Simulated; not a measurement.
**Geometry relaxation of C$_{4}$F$_{6}$**

The run: geometry relaxation of C$_{4}$F$_{6}$, SMILES FC1=C(F)C(F)(F)C1(F)F. Method and program: HF/STO-3G, RHF.

The geometry comes from this level: PBE0-D4/def2-TZVP. Figures and captions count atoms from 1; the log counts them from 0 in places.

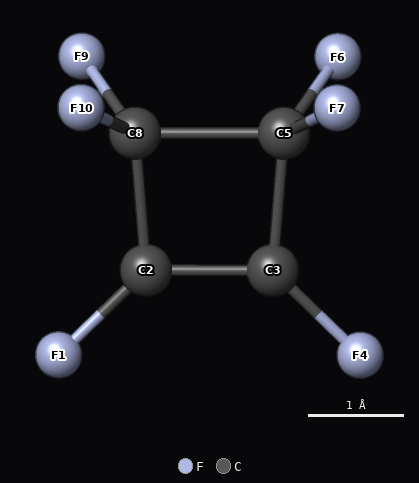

The input geometry (ball-and-stick view, seen at a tilt; atoms are numbered from 1 in the order of the input). Bond lengths as drawn: C–C 1.33 to 1.57 Å and C–F 1.30 to 1.34 Å.

## Results in brief

| quantity | value |
| --- | --- |
| outcome | converged |
| total energy | −737.795145 hartree |
| basis functions | 50 |
| largest force | 0.002 eV/Å |
| SCF solution under orbital rotations | stable |
| HOMO | −8.82 eV |
| LUMO | 6.98 eV |
| dipole moment | 0.64 D |
| hardware | 1 thread of Arm Neoverse V2, 128 GiB of memory available, shared host |
| wall time | 11 s |
| peak memory | 0.13 GiB |

## Input
```yaml
basis:
  gaussian:
    orbitals: STO-3G
crystal:
  periodic: [false, false, false]
  atoms:
    - {symbol: F, position_ang: [-0.072120, -2.316230, 0.763630]}
    - {symbol: C, position_ang: [-0.087540, -1.109800, 0.277030]}
    - {symbol: C, position_ang: [-0.606330, -0.538520, -0.811440]}
    - {symbol: F, position_ang: [-1.305940, -0.957560, -1.825060]}
    - {symbol: C, position_ang: [-0.097240, 0.828870, -0.479530]}
    - {symbol: F, position_ang: [-1.021680, 1.768480, -0.236800]}
    - {symbol: F, position_ang: [0.801770, 1.353470, -1.323900]}
    - {symbol: C, position_ang: [0.512470, 0.157580, 0.799350]}
    - {symbol: F, position_ang: [0.026610, 0.614420, 1.961950]}
    - {symbol: F, position_ang: [1.849980, 0.199290, 0.874760]}
output: {orbitals: {seedname: orbitals}}
hamiltonian:
  xc: hf
relax:
  f_tol: 0.002
```

Launch command:
```bash
dft run input.yaml --threads 1 --pin off --max-ram 3480MiB --events-out events.jsonl --progress --plain --runs-dir runs
```

## The program's output
```
The last accepted step is kept in runs//last_step.txt (removed where the run ends without a failure and the disk answers)
Functional definition: HF
  name "HF"
  exchange = exact_x
  correlation = 0
795 factors; integrals over basis functions are off by at most 1.0e-5 eV
mean field evaluation 1: about -20065.9100 eV, gradient 5.3e1 eV
mean field evaluation 2: about -20066.2996 eV, gradient 5.4e1 eV
mean field evaluation 4: about -20075.9439 eV, gradient 3.7e0 eV
mean field evaluation 8: about -20076.0222 eV, gradient 6.0e-2 eV
mean field -20076.02217468 eV, -737.7802069030 hartree, gradient 4.9e-6 eV, S^2 0.000000; 0 other end points of the search recorded, 0 dependent functions left out
the calculation of the forces begins
reference -20076.02217468 eV, -737.7802069030 hartree; 39, 39 occupied and 11, 11 virtual orbitals, 795 factors
relax step   1: F+E_penalty+E_count = -20076.02217468 eV  Δ(F+E_penalty+E_count) = +0.000e0 eV  max|allowed force component| = 2.369e0 eV/Å  Δτ_max = 0.0000 Å  (27 SCF iters, accepted)
these checks for a lower state are left out or cut short: starts, cluster_reference, orbital_swaps, neighbouring_geometries, increment
795 factors; integrals over basis functions are off by at most 1.1e-5 eV
mean field evaluation 16: about -20076.4132 eV, gradient 6.4e-4 eV
mean field -20076.41319910 eV, -737.7945767853 hartree, gradient 1.4e-5 eV, S^2 0.000000; 0 other end points of the search recorded, 0 dependent functions left out
the calculation of the forces begins
reference -20076.41319910 eV, -737.7945767853 hartree; 39, 39 occupied and 11, 11 virtual orbitals, 795 factors
relax step   2: F+E_penalty+E_count = -20076.41319910 eV  Δ(F+E_penalty+E_count) = -3.910e-1 eV  max|allowed force component| = 4.106e-1 eV/Å  Δτ_max = 0.0529 Å  (24 SCF iters, accepted)
these checks for a lower state are left out or cut short: starts, cluster_reference, orbital_swaps, neighbouring_geometries, increment
795 factors; integrals over basis functions are off by at most 1.1e-5 eV
mean field -20076.42847639 eV, -737.7951382154 hartree, gradient 1.1e-5 eV, S^2 0.000000; 0 other end points of the search recorded, 0 dependent functions left out
the calculation of the forces begins
reference -20076.42847639 eV, -737.7951382154 hartree; 39, 39 occupied and 11, 11 virtual orbitals, 795 factors
relax step   3: F+E_penalty+E_count = -20076.42847639 eV  Δ(F+E_penalty+E_count) = -1.528e-2 eV  max|allowed force component| = 9.277e-2 eV/Å  Δτ_max = 0.0143 Å  (25 SCF iters, accepted)
these checks for a lower state are left out or cut short: starts, cluster_reference, orbital_swaps, neighbouring_geometries, increment
795 factors; integrals over basis functions are off by at most 1.1e-5 eV
mean field -20076.42863889 eV, -737.7951441872 hartree, gradient 1.1e-5 eV, S^2 0.000000; 0 other end points of the search recorded, 0 dependent functions left out
the calculation of the forces begins
reference -20076.42863889 eV, -737.7951441872 hartree; 39, 39 occupied and 11, 11 virtual orbitals, 795 factors
relax step   4: F+E_penalty+E_count = -20076.42863889 eV  Δ(F+E_penalty+E_count) = -1.625e-4 eV  max|allowed force component| = 1.615e-2 eV/Å  Δτ_max = 0.0017 Å  (26 SCF iters, accepted)
these checks for a lower state are left out or cut short: starts, cluster_reference, orbital_swaps, neighbouring_geometries, increment
795 factors; integrals over basis functions are off by at most 1.1e-5 eV
mean field evaluation 32: about -20076.4286 eV, gradient 1.1e-5 eV
mean field -20076.42864966 eV, -737.7951445828 hartree, gradient 1.1e-5 eV, S^2 0.000000; 0 other end points of the search recorded, 0 dependent functions left out
the calculation of the forces begins
reference -20076.42864966 eV, -737.7951445828 hartree; 39, 39 occupied and 11, 11 virtual orbitals, 795 factors
relax step   5: F+E_penalty+E_count = -20076.42864966 eV  Δ(F+E_penalty+E_count) = -1.076e-5 eV  max|allowed force component| = 1.590e-3 eV/Å  Δτ_max = 0.0005 Å  (27 SCF iters, accepted)
```

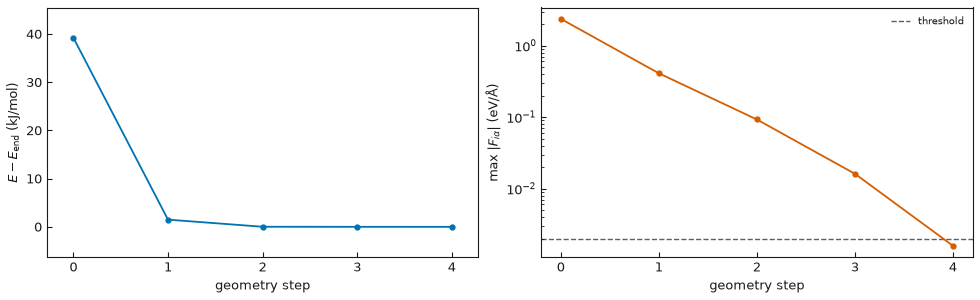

Progress of the relaxation, step by step (the first geometry is step 0 here and step 1 in the log).

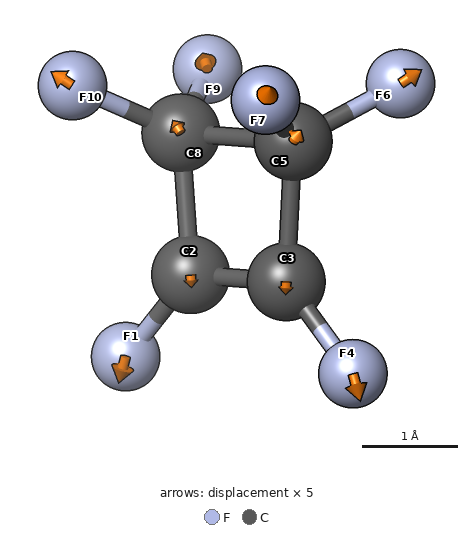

The starting structure with the displacements as orange arrows, magnified 5 times (ball-and-stick view, seen at a tilt). The two geometries are laid on each other by the best rigid fit. The largest moves after the best rigid fit, 0.063 Å, are those of F1 and F4. Largest moves by element: F 0.063 Å, C 0.036 Å. Distances before and after: C2–C8 1.496 → 1.555 Å, C5–C8 1.568 → 1.616 Å, C3–F4 1.301 → 1.339 Å, C5–F6 1.340 → 1.371 Å. The energy falls by 39.2 kJ/mol in 4 geometry steps. The largest force component goes from 2.4 to 0.0016 eV/Å. (Atoms are counted from 1 in the order of the input.)

```
795 factors; integrals over basis functions are off by at most 1.1e-5 eV
mean field -20076.42864966 eV, -737.7951445828 hartree, gradient 1.1e-5 eV, S^2 0.000000; 1 other end points of the search recorded, 0 dependent functions left out
the calculation of the forces begins
reference -20076.42864966 eV, -737.7951445828 hartree; 39, 39 occupied and 11, 11 virtual orbitals, 795 factors
Total energy: -20076.42864966 eV, -737.7951445828 hartree
Atom 0 at    -0.085996    -2.377977     0.763762 Å, force     0.000277     0.001479    -0.000112 eV/Å
Atom 1 at    -0.099316    -1.134685     0.266682 Å, force    -0.000176     0.000212    -0.000421 eV/Å
Atom 2 at    -0.616329    -0.565414    -0.817890 Å, force     0.000177    -0.000205     0.000421 eV/Å
Atom 3 at    -1.336423    -1.001157    -1.859346 Å, force     0.000746     0.000952     0.000900 eV/Å
Atom 4 at    -0.096562     0.862900    -0.491436 Å, force    -0.000081     0.001453    -0.000705 eV/Å
Atom 5 at    -1.048610     1.817579    -0.244774 Å, force     0.000101    -0.001590     0.000507 eV/Å
Atom 6 at     0.822286     1.391700    -1.360190 Å, force    -0.000105    -0.001522     0.000607 eV/Å
Atom 7 at     0.531789     0.171049     0.826661 Å, force     0.000869     0.000403     0.001305 eV/Å
Atom 8 at     0.029129     0.630954     2.015974 Å, force    -0.000797    -0.000613    -0.001299 eV/Å
Atom 9 at     1.900012     0.205050     0.900547 Å, force    -0.001010    -0.000568    -0.001204 eV/Å
Dipole moment:    -0.049197    -0.116874    -0.037892 e Å
```

## Trajectory as extended XYZ (Å, eV, eV/Å), 5 frames, from step=1 to step=5
```
10
Properties=species:S:1:pos:R:3:forces:R:3 step=1 energy=-20076.02217
F    -0.0721   -2.3162    0.7636    0.0364  -2.3690   0.9658
C    -0.0875   -1.1098    0.2770   -1.0806   0.3683  -1.9542
C    -0.6063   -0.5385   -0.8114    0.6082  -1.4913   1.5902
F    -1.3059   -0.9576   -1.8251   -1.3764  -0.8137  -1.9979
C    -0.0972    0.8289   -0.4795    0.1059   0.6909  -0.0880
F    -1.0217    1.7685   -0.2368   -1.5578   1.5283   0.4753
F     0.8018    1.3535   -1.3239    1.5531   0.8204  -1.3796
C     0.5125    0.1576    0.7994    0.3577   0.4119   0.4460
F     0.0266    0.6144    1.9620   -0.8788   0.7812   1.8986
F     1.8500    0.1993    0.8748    2.2322   0.0729   0.0438
10
Properties=species:S:1:pos:R:3:forces:R:3 step=2 energy=-20076.41320
F    -0.0836   -2.3679    0.7640    0.0037  -0.4106   0.1630
C    -0.0976   -1.1319    0.2685   -0.2311   0.0245  -0.3967
C    -0.6153   -0.5617   -0.8176    0.0990  -0.3385   0.2950
F    -1.3315   -0.9938   -1.8539   -0.2376  -0.1450  -0.3432
C    -0.0977    0.8518   -0.4891    0.0609   0.3965  -0.0489
F    -1.0403    1.8096   -0.2378   -0.2318   0.1599   0.0415
F     0.8221    1.3857   -1.3482    0.1844   0.0648  -0.2065
C     0.5258    0.1653    0.8188    0.2056   0.2372   0.2544
F     0.0279    0.6335    2.0029   -0.1348   0.0529   0.2446
F     1.8902    0.2095    0.8925    0.2816  -0.0418  -0.0032
10
Properties=species:S:1:pos:R:3:forces:R:3 step=3 energy=-20076.42848
F    -0.0858   -2.3771    0.7637    0.0025  -0.0186   0.0113
C    -0.0990   -1.1341    0.2670   -0.0241  -0.0031  -0.0394
C    -0.6161   -0.5647   -0.8178    0.0070  -0.0374   0.0262
F    -1.3360   -1.0006   -1.8588   -0.0117  -0.0031  -0.0183
C    -0.0963    0.8622   -0.4908   -0.0200   0.0834  -0.0656
F    -1.0490    1.8174   -0.2460    0.0140  -0.0165   0.0113
F     0.8214    1.3917   -1.3611   -0.0016  -0.0129   0.0205
C     0.5313    0.1711    0.8259    0.0553   0.0004   0.0928
F     0.0296    0.6299    2.0166   -0.0029   0.0021  -0.0240
F     1.9000    0.2041    0.9014   -0.0185   0.0056  -0.0148
10
Properties=species:S:1:pos:R:3:forces:R:3 step=4 energy=-20076.42864
F    -0.0861   -2.3782    0.7636    0.0003   0.0009   0.0002
C    -0.0994   -1.1349    0.2666    0.0019  -0.0019   0.0041
C    -0.6164   -0.5656   -0.8179   -0.0017   0.0023  -0.0039
F    -1.3365   -1.0014   -1.8594    0.0004   0.0008   0.0004
C    -0.0966    0.8626   -0.4915    0.0039   0.0161   0.0007
F    -1.0483    1.8178   -0.2445    0.0016  -0.0097  -0.0019
F     0.8225    1.3919   -1.3598   -0.0054  -0.0082   0.0023
C     0.5317    0.1708    0.8265    0.0079   0.0119   0.0084
F     0.0292    0.6314    2.0158   -0.0009  -0.0070  -0.0072
F     1.9000    0.2055    0.9005   -0.0079  -0.0054  -0.0029
10
Properties=species:S:1:pos:R:3:forces:R:3 step=5 energy=-20076.42865
F    -0.0860   -2.3780    0.7638    0.0003   0.0015  -0.0001
C    -0.0993   -1.1347    0.2667   -0.0002   0.0002  -0.0004
C    -0.6163   -0.5654   -0.8179    0.0002  -0.0002   0.0004
F    -1.3364   -1.0012   -1.8593    0.0007   0.0010   0.0009
C    -0.0966    0.8629   -0.4914   -0.0001   0.0015  -0.0007
F    -1.0486    1.8176   -0.2448    0.0001  -0.0016   0.0005
F     0.8223    1.3917   -1.3602   -0.0001  -0.0015   0.0006
C     0.5318    0.1710    0.8267    0.0009   0.0004   0.0013
F     0.0291    0.6310    2.0160   -0.0008  -0.0006  -0.0013
F     1.9000    0.2051    0.9005   -0.0010  -0.0006  -0.0012
```

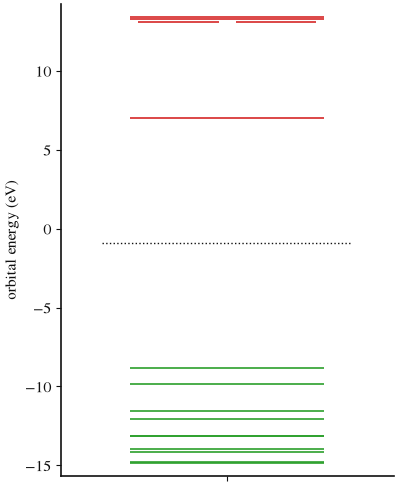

Orbital energies near the frontier; the dotted line parts filled from empty levels, and levels within 0.02 eV of each other stand side by side. Highest filled −8.82 eV, lowest empty 6.98 eV, 15.80 eV apart.

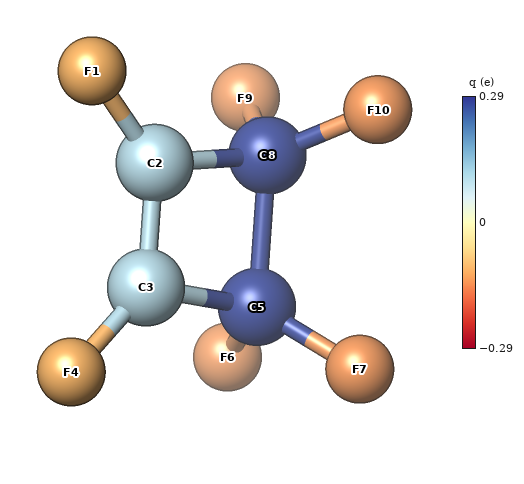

Mulliken charges, as the colour of each atom (ball-and-stick view, seen at a tilt; atoms are numbered from 1 in the order of the input). By element: F −0.13 to −0.10 and C +0.10 to +0.27 e.
